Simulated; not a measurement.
**AlNHClF: geometry relaxation**

- system: AlNHClF, multiplicity 2
- method: r2SCAN/def2-SVP, UKS

Figures and captions count atoms from 1; the log counts them from 0 in places.

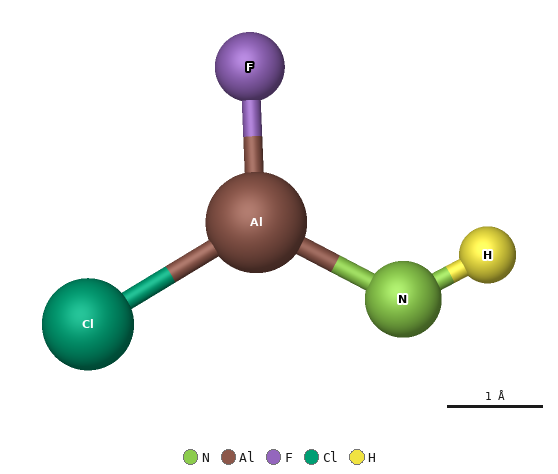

The structure as given in the input (ball-and-stick view, seen at a tilt). Sticks mark near contacts. Bond lengths as drawn: Al–Cl 2.08 Å, Al–F 1.64 Å, Al–N 1.75 Å and H–N 1.01 Å.

## The input
```yaml
crystal:
  periodic: [false, false, false]
  atoms:
    - {symbol: "N", position_ang: [-0.112300, 0.982600, -0.025800]}
    - {symbol: Al, position_ang: [0.152500, -0.739100, 0.092300]}
    - {symbol: F, position_ang: [1.041800, -1.345500, 1.331100]}
    - {symbol: Cl, position_ang: [-0.641100, -2.049400, -1.313600]}
    - {symbol: H, position_ang: [0.246300, 1.661500, 0.624800]}
basis:
  gaussian:
    orbitals: def2-SVP
magnetization:
  spin_polarized: true
  initial_magnetization: 1
hamiltonian:
  xc: {name: r2SCAN}
relax: {}
```

Launch command:
```bash
dft run run.yaml --threads 1 --pin off --max-ram 3480MiB --events-out events.jsonl --progress --plain --runs-dir runs
```

## The program's output
```
The last accepted step is kept in runs//last_step.txt (removed where the run ends without a failure and the disk answers)
Functional definition: r2SCAN
  name "r2SCAN"
  parameter k0 = 0.174
  parameter k1 = 0.065
  parameter a1 = 4.9479
  exchange = r2scan_x(k0 = k0, k1 = k1, a1 = a1)
  correlation = r2scan_c
766 factors; their error is unknown
mean field evaluation 1: about -23310.8738 eV, gradient 5.9e1 eV
mean field evaluation 2: about -23170.6743 eV, gradient 1.2e2 eV
mean field evaluation 4: about -23325.9361 eV, gradient 3.8e1 eV
mean field evaluation 8: about -23332.4227 eV, gradient 3.6e-1 eV
mean field evaluation 16: about -23332.3781 eV, gradient 2.4e-4 eV
mean field evaluation 32: about -23332.1627 eV, gradient 4.6e0 eV
mean field -23332.37806594 eV, -857.4490786693 hartree, gradient 5.2e-6 eV, S^2 0.753525; 3 other end points of the search recorded, 0 dependent functions left out
the calculation of the forces begins
reference -23332.37807839 eV, -857.4490791271 hartree; 24, 23 occupied and 45, 46 virtual orbitals, 766 factors
relax step   1: F+E_penalty+E_count = -23332.37806594 eV  Δ(F+E_penalty+E_count) = +0.000e0 eV  max|allowed force component| = 1.070e0 eV/Å  Δτ_max = 0.0000 Å  (107 SCF iters, accepted)
these checks for a lower state are left out or cut short: starts, cluster_reference, orbital_swaps, neighbouring_geometries, increment
766 factors; their error is unknown
mean field -23332.43365139 eV, -857.4511213970 hartree, gradient 1.7e-6 eV, S^2 0.753660; 0 other end points of the search recorded, 0 dependent functions left out
[... from here on the field's lines of each further geometry are left out, up to the last ...]
relax step   2: F+E_penalty+E_count = -23332.43365139 eV  Δ(F+E_penalty+E_count) = -5.559e-2 eV  max|allowed force component| = 6.255e-1 eV/Å  Δτ_max = 0.0466 Å  (80 SCF iters, accepted)
relax step   3: F+E_penalty+E_count = -23332.45568393 eV  Δ(F+E_penalty+E_count) = -2.203e-2 eV  max|allowed force component| = 1.004e-1 eV/Å  Δτ_max = 0.0531 Å  (46 SCF iters, accepted)
relax step   4: F+E_penalty+E_count = -23332.45669204 eV  Δ(F+E_penalty+E_count) = -1.008e-3 eV  max|allowed force component| = 1.456e-1 eV/Å  Δτ_max = 0.0161 Å  (54 SCF iters, accepted)
relax step   5: F+E_penalty+E_count = -23332.44959808 eV  Δ(F+E_penalty+E_count) = +7.094e-3 eV  max|allowed force component| = 6.315e-1 eV/Å  Δτ_max = 0.1067 Å  (51 SCF iters, rejected (line search))
relax step   6: F+E_penalty+E_count = -23332.46349993 eV  Δ(F+E_penalty+E_count) = -6.808e-3 eV  max|allowed force component| = 1.843e-1 eV/Å  Δτ_max = 0.0533 Å  (53 SCF iters, accepted)
relax step   7: F+E_penalty+E_count = -23332.47798546 eV  Δ(F+E_penalty+E_count) = -1.449e-2 eV  max|allowed force component| = 4.811e-1 eV/Å  Δτ_max = 0.0999 Å  (45 SCF iters, accepted)
relax step   8: F+E_penalty+E_count = -23332.47406238 eV  Δ(F+E_penalty+E_count) = +3.923e-3 eV  max|allowed force component| = 1.321e0 eV/Å  Δτ_max = 0.1084 Å  (46 SCF iters, rejected (line search))
relax step   9: F+E_penalty+E_count = -23332.50040815 eV  Δ(F+E_penalty+E_count) = -2.242e-2 eV  max|allowed force component| = 4.243e-1 eV/Å  Δτ_max = 0.0535 Å  (45 SCF iters, accepted)
relax step  10: F+E_penalty+E_count = -23332.52498086 eV  Δ(F+E_penalty+E_count) = -2.457e-2 eV  max|allowed force component| = 4.383e-1 eV/Å  Δτ_max = 0.0750 Å  (42 SCF iters, accepted)
relax step  11: F+E_penalty+E_count = -23332.55923782 eV  Δ(F+E_penalty+E_count) = -3.426e-2 eV  max|allowed force component| = 4.332e-1 eV/Å  Δτ_max = 0.1125 Å  (45 SCF iters, accepted)
relax step  12: F+E_penalty+E_count = -23332.57442099 eV  Δ(F+E_penalty+E_count) = -1.518e-2 eV  max|allowed force component| = 1.930e-1 eV/Å  Δτ_max = 0.0743 Å  (41 SCF iters, accepted)
relax step  13: F+E_penalty+E_count = -23332.58849392 eV  Δ(F+E_penalty+E_count) = -1.407e-2 eV  max|allowed force component| = 2.742e-1 eV/Å  Δτ_max = 0.1485 Å  (44 SCF iters, accepted)
relax step  14: F+E_penalty+E_count = -23332.59654439 eV  Δ(F+E_penalty+E_count) = -8.050e-3 eV  max|allowed force component| = 7.569e-2 eV/Å  Δτ_max = 0.0557 Å  (45 SCF iters, accepted)
relax step  15: F+E_penalty+E_count = -23332.59783444 eV  Δ(F+E_penalty+E_count) = -1.290e-3 eV  max|allowed force component| = 3.656e-2 eV/Å  Δτ_max = 0.0140 Å  (41 SCF iters, accepted)
relax step  16: F+E_penalty+E_count = -23332.59885171 eV  Δ(F+E_penalty+E_count) = -1.017e-3 eV  max|allowed force component| = 4.424e-2 eV/Å  Δτ_max = 0.0181 Å  (44 SCF iters, accepted)
relax step  17: F+E_penalty+E_count = -23332.59904230 eV  Δ(F+E_penalty+E_count) = -1.906e-4 eV  max|allowed force component| = 1.692e-1 eV/Å  Δτ_max = 0.0278 Å  (37 SCF iters, accepted)
relax step  18: F+E_penalty+E_count = -23332.59965408 eV  Δ(F+E_penalty+E_count) = -6.118e-4 eV  max|allowed force component| = 2.767e-2 eV/Å  Δτ_max = 0.0100 Å  (41 SCF iters, accepted)
relax step  19: F+E_penalty+E_count = -23332.59962387 eV  Δ(F+E_penalty+E_count) = +3.022e-5 eV  max|allowed force component| = 2.690e-2 eV/Å  Δτ_max = 0.0057 Å  (42 SCF iters, rejected (line search))
the calculation of the forces begins
reference -23332.59969557 eV, -857.4572234081 hartree; 24, 23 occupied and 45, 46 virtual orbitals, 766 factors
relax step  20: F+E_penalty+E_count = -23332.59968321 eV  Δ(F+E_penalty+E_count) = -2.913e-5 eV  max|allowed force component| = 6.621e-3 eV/Å  Δτ_max = 0.0028 Å  (35 SCF iters, accepted)
766 factors; their error is unknown
mean field evaluation 256: about -23332.4539 eV, gradient 7.8e-1 eV
```

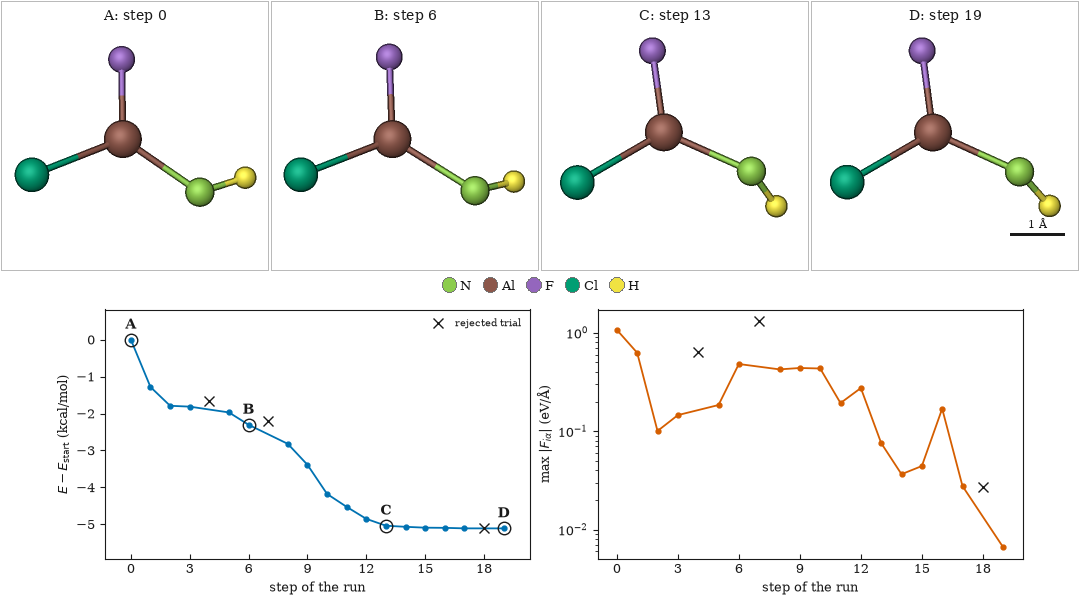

Frames of the relaxation (ball-and-stick view, seen at a tilt) above the curves, on which the letters mark them (the first geometry is step 0 here and step 1 in the log).

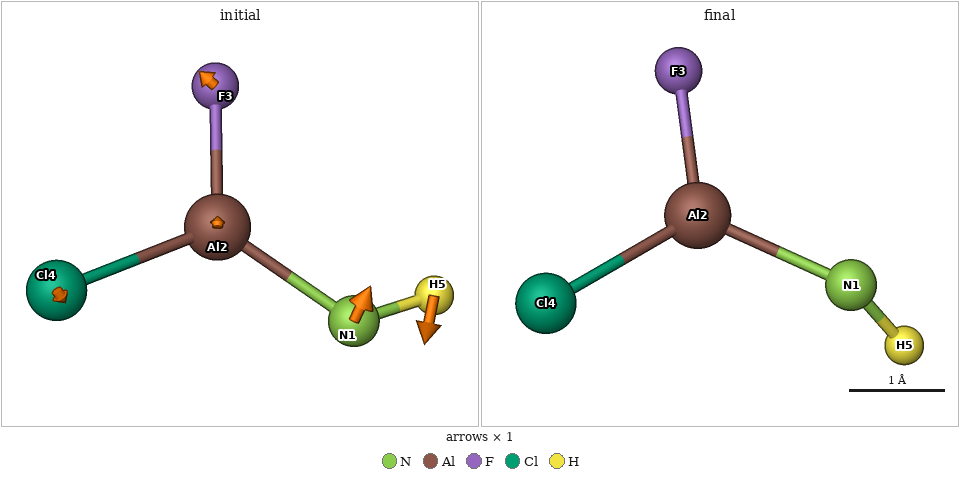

Before (left) and after (right) the relaxation, at one scale (ball-and-stick view, seen at a tilt). The orange arrows give the displacements, at true length. The energy falls by 5.11 kcal/mol in 19 geometry steps. The largest force component goes from 1.1 to 0.0066 eV/Å. The line search rejected the trial steps at points 4, 7, 18 (counted from 0) and went back. H5 moves most after the best rigid fit: 0.54 Å. Largest moves by element: H 0.54 Å, N 0.43 Å, F 0.24 Å, Cl 0.19 Å, Al 0.13 Å. Distances before and after: N1–Al2 1.746 → 1.773 Å, Al2–F3 1.641 → 1.656 Å, N1–H5 1.006 → 1.019 Å, Al2–Cl4 2.079 → 2.085 Å. Among the angles that change: Al2–N1–H5 124.6° → 138.5°. (Atoms are counted from 1 in the order of the input.)

```
mean field -23332.59968321 eV, -857.4572229539 hartree, gradient 1.1e-5 eV, S^2 0.755514; 3 other end points of the search recorded, 0 dependent functions left out
the calculation of the forces begins
reference -23332.59969557 eV, -857.4572234081 hartree; 24, 23 occupied and 45, 46 virtual orbitals, 766 factors
Total energy: -23332.59969557 eV, -857.4572234081 hartree
Atom 0 at     0.284197     0.983732     0.067276 Å, force    -0.001850     0.004486    -0.006095 eV/Å
Atom 1 at     0.242502    -0.785054     0.178223 Å, force     0.005532    -0.006621     0.004098 eV/Å
Atom 2 at     1.183678    -1.562002     1.298239 Å, force    -0.002345    -0.002155    -0.000850 eV/Å
Atom 3 at    -0.779296    -1.909337    -1.249609 Å, force    -0.000252     0.000051    -0.000224 eV/Å
Atom 4 at    -0.243882     1.782760     0.414671 Å, force    -0.001085     0.004238     0.003071 eV/Å
Dipole moment:    -0.236551     0.368289     0.120408 e Å
```

## Trajectory as extended XYZ (Å, eV, eV/Å), 19 of the 20 frames kept, from step=1 to step=20
```
5
Properties=species:S:1:pos:R:3:forces:R:3 step=1 energy=-23332.37807
N    -0.1123    0.9826   -0.0258   -0.6322   0.9802  -0.7941
Al    0.1525   -0.7391    0.0923    0.0113  -1.0697  -0.1546
F     1.0418   -1.3455    1.3311    0.3377  -0.4465   0.4342
Cl   -0.6411   -2.0494   -1.3136   -0.0057  -0.0159  -0.0115
H     0.2463    1.6615    0.6248    0.2889   0.5519   0.5260
5
Properties=species:S:1:pos:R:3:forces:R:3 step=2 energy=-23332.43365
N    -0.1203    1.0019   -0.0353   -0.3011   0.6255  -0.3560
Al    0.1590   -0.7464    0.1015    0.0508  -0.4987  -0.0032
F     1.0483   -1.3916    1.3330    0.1614  -0.2333   0.2040
Cl   -0.6379   -2.0513   -1.3092   -0.0092   0.0058  -0.0122
H     0.2382    1.6976    0.6188    0.0981   0.1007   0.1674
5
Properties=species:S:1:pos:R:3:forces:R:3 step=3 energy=-23332.45568
N    -0.1326    1.0222   -0.0551   -0.0657   0.0770  -0.1004
Al    0.1720   -0.7521    0.1196    0.0569  -0.0414   0.0864
F     1.0598   -1.4427    1.3417   -0.0233   0.0191  -0.0358
Cl   -0.6373   -2.0369   -1.3043   -0.0039  -0.0035  -0.0053
H     0.2253    1.7197    0.6070    0.0360  -0.0512   0.0552
5
Properties=species:S:1:pos:R:3:forces:R:3 step=4 energy=-23332.45669
N    -0.1210    1.0293   -0.0638   -0.0474  -0.0244  -0.1456
Al    0.1616   -0.7507    0.1241    0.0142  -0.0222  -0.0309
F     1.0620   -1.4389    1.3356    0.0058   0.0008   0.0176
Cl   -0.6364   -2.0449   -1.3039    0.0041   0.0542   0.0522
H     0.2210    1.7152    0.6168    0.0233  -0.0084   0.1066
5
Properties=species:S:1:pos:R:3:forces:R:3 step=5 energy=-23332.44960 accepted=F
N    -0.0422    1.0660   -0.1256    0.1916  -0.1527   0.4117
Al    0.1132   -0.7431    0.1455   -0.0771   0.1047  -0.6315
F     1.0762   -1.4188    1.3062    0.0803  -0.0136   0.2257
Cl   -0.6394   -2.0800   -1.2964    0.0094   0.2820   0.2859
H     0.1794    1.6860    0.6789   -0.2042  -0.2205  -0.2918
5
Properties=species:S:1:pos:R:3:forces:R:3 step=6 energy=-23332.46350
N    -0.0822    1.0430   -0.0977    0.0803  -0.1376  -0.0608
Al    0.1509   -0.7475    0.1292   -0.0486   0.0345  -0.1843
F     1.0687   -1.4298    1.3285    0.0373   0.0053   0.0658
Cl   -0.6437   -2.0509   -1.2971   -0.0048   0.0876   0.0978
H     0.1935    1.6953    0.6459   -0.0642   0.0102   0.0815
5
Properties=species:S:1:pos:R:3:forces:R:3 step=7 energy=-23332.47799
N     0.0107    1.0507   -0.1336    0.1876   0.1771   0.4811
Al    0.1307   -0.7446    0.1282   -0.0530   0.0071  -0.3888
F     1.0773   -1.4059    1.3106    0.1041  -0.0478   0.1873
Cl   -0.6618   -2.0669   -1.2863   -0.0365   0.1352   0.1360
H     0.1302    1.6769    0.6899   -0.2022  -0.2716  -0.4157
5
Properties=species:S:1:pos:R:3:forces:R:3 step=8 energy=-23332.47406 accepted=F
N     0.1165    1.0530   -0.1571   -0.0521   0.6841   1.3211
Al    0.1317   -0.7422    0.1248    0.0412  -0.0324  -0.4404
F     1.0886   -1.4020    1.2986    0.0983  -0.0536   0.2289
Cl   -0.6889   -2.0658   -1.2698   -0.0730   0.1236   0.1070
H     0.0393    1.6672    0.7124   -0.0144  -0.7217  -1.2166
5
Properties=species:S:1:pos:R:3:forces:R:3 step=9 energy=-23332.50041
N     0.0598    1.0479   -0.1386    0.1520   0.1375   0.4243
Al    0.1518   -0.7453    0.1171   -0.0202  -0.0032  -0.2087
F     1.0817   -1.4096    1.3155    0.0661  -0.0126   0.0899
Cl   -0.6830   -2.0547   -1.2762   -0.0487   0.0697   0.0590
H     0.0769    1.6718    0.6910   -0.1492  -0.1914  -0.3646
5
Properties=species:S:1:pos:R:3:forces:R:3 step=11 energy=-23332.55924
N     0.2218    1.0249   -0.0932   -0.0932   0.3061   0.4289
Al    0.2024   -0.7599    0.1091    0.0058   0.0187   0.0368
F     1.1089   -1.4396    1.3183    0.0499  -0.0515   0.0043
Cl   -0.7463   -2.0074   -1.2583   -0.0418  -0.0071  -0.0368
H    -0.0997    1.6921    0.6329    0.0793  -0.2661  -0.4332
5
Properties=species:S:1:pos:R:3:forces:R:3 step=12 energy=-23332.57442
N     0.2508    1.0111   -0.0751   -0.0074   0.1433   0.1930
Al    0.2157   -0.7653    0.1368    0.0606  -0.0347   0.0008
F     1.1323   -1.4690    1.3241    0.0208  -0.0458   0.0058
Cl   -0.7598   -1.9576   -1.2570   -0.0678  -0.0851  -0.0536
H    -0.1519    1.6909    0.5800   -0.0062   0.0224  -0.1461
5
Properties=species:S:1:pos:R:3:forces:R:3 step=13 energy=-23332.58849
N     0.3398    1.0225    0.0379   -0.0687  -0.2742  -0.0657
Al    0.2340   -0.7696    0.1371    0.1183   0.1318   0.1644
F     1.1515   -1.5198    1.3011   -0.0614   0.0105  -0.0979
Cl   -0.7869   -1.9539   -1.2445    0.0213   0.0796   0.0017
H    -0.2512    1.7310    0.4772   -0.0095   0.0523  -0.0026
5
Properties=species:S:1:pos:R:3:forces:R:3 step=14 energy=-23332.59654
N     0.3279    1.0085    0.0385   -0.0428  -0.0757   0.0356
Al    0.2514   -0.7719    0.1774    0.0012  -0.0075  -0.0553
F     1.1730   -1.5624    1.3046   -0.0031   0.0195   0.0016
Cl   -0.7885   -1.8984   -1.2406    0.0207   0.0307   0.0303
H    -0.2766    1.7342    0.4290    0.0239   0.0331  -0.0123
5
Properties=species:S:1:pos:R:3:forces:R:3 step=15 energy=-23332.59783
N     0.3192    0.9999    0.0453   -0.0366   0.0071   0.0146
Al    0.2538   -0.7761    0.1705    0.0025  -0.0007   0.0348
F     1.1730   -1.5563    1.3064    0.0095  -0.0057  -0.0080
Cl   -0.7888   -1.8987   -1.2416   -0.0042  -0.0176  -0.0258
H    -0.2699    1.7413    0.4283    0.0287   0.0169  -0.0156
5
Properties=species:S:1:pos:R:3:forces:R:3 step=16 energy=-23332.59885
N     0.3055    0.9924    0.0511   -0.0041  -0.0111  -0.0024
Al    0.2471   -0.7803    0.1745    0.0265   0.0227   0.0334
F     1.1776   -1.5564    1.3034    0.0095  -0.0164   0.0070
Cl   -0.7842   -1.9007   -1.2447   -0.0268  -0.0395  -0.0427
H    -0.2588    1.7551    0.4245   -0.0051   0.0442   0.0047
5
Properties=species:S:1:pos:R:3:forces:R:3 step=17 energy=-23332.59904
N     0.2913    0.9837    0.0648   -0.1159   0.1692   0.0658
Al    0.2420   -0.7861    0.1805    0.0318   0.0313   0.0166
F     1.1849   -1.5628    1.2986    0.0000  -0.0134   0.0112
Cl   -0.7801   -1.9040   -1.2484   -0.0255  -0.0316  -0.0290
H    -0.2508    1.7793    0.4133    0.1096  -0.1555  -0.0646
5
Properties=species:S:1:pos:R:3:forces:R:3 step=18 energy=-23332.59965
N     0.2819    0.9848    0.0659    0.0075  -0.0277  -0.0036
Al    0.2448   -0.7852    0.1769   -0.0173   0.0232  -0.0001
F     1.1825   -1.5636    1.2986    0.0064   0.0012   0.0002
Cl   -0.7791   -1.9107   -1.2490    0.0057   0.0049   0.0014
H    -0.2430    1.7847    0.4162   -0.0023  -0.0017   0.0020
5
Properties=species:S:1:pos:R:3:forces:R:3 step=19 energy=-23332.59962 accepted=F
N     0.2844    0.9852    0.0608   -0.0074   0.0193   0.0095
Al    0.2400   -0.7836    0.1796    0.0162  -0.0269  -0.0131
F     1.1827   -1.5613    1.2980   -0.0061   0.0044   0.0034
Cl   -0.7776   -1.9107   -1.2494   -0.0047   0.0025   0.0042
H    -0.2423    1.7805    0.4199    0.0020   0.0007  -0.0039
5
Properties=species:S:1:pos:R:3:forces:R:3 step=20 energy=-23332.59968
N     0.2842    0.9837    0.0673   -0.0019   0.0045  -0.0061
Al    0.2425   -0.7851    0.1782    0.0055  -0.0066   0.0041
F     1.1837   -1.5620    1.2982   -0.0023  -0.0022  -0.0008
Cl   -0.7793   -1.9093   -1.2496   -0.0003   0.0001  -0.0002
H    -0.2439    1.7828    0.4147   -0.0011   0.0042   0.0031
```

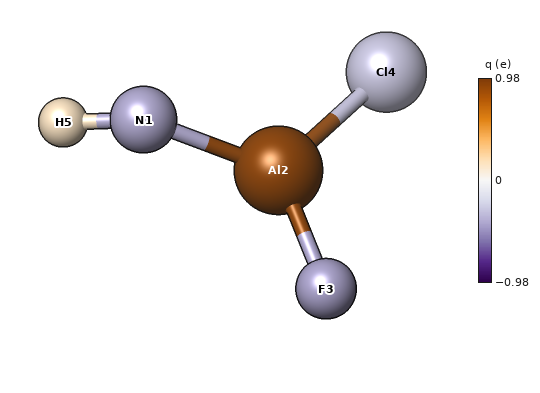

Mulliken charges, as the colour of each atom (ball-and-stick view, seen at a tilt; atoms are numbered from 1 in the order of the input). By element: N −0.38, Al +0.93, F −0.40, Cl −0.30 and H +0.16 e.

## Summary

- outcome: converged
- total energy: −857.457223 hartree
- basis functions: 69
- largest force: 0.010 eV/Å
- ⟨S²⟩: 0.756
- SCF solution under orbital rotations: stable
- dipole moment: 2.18 D
- hardware: 1 thread of Arm Neoverse V1, 112 GiB of memory available, shared host
- wall time: 3.9 min
- peak memory: 0.23 GiB
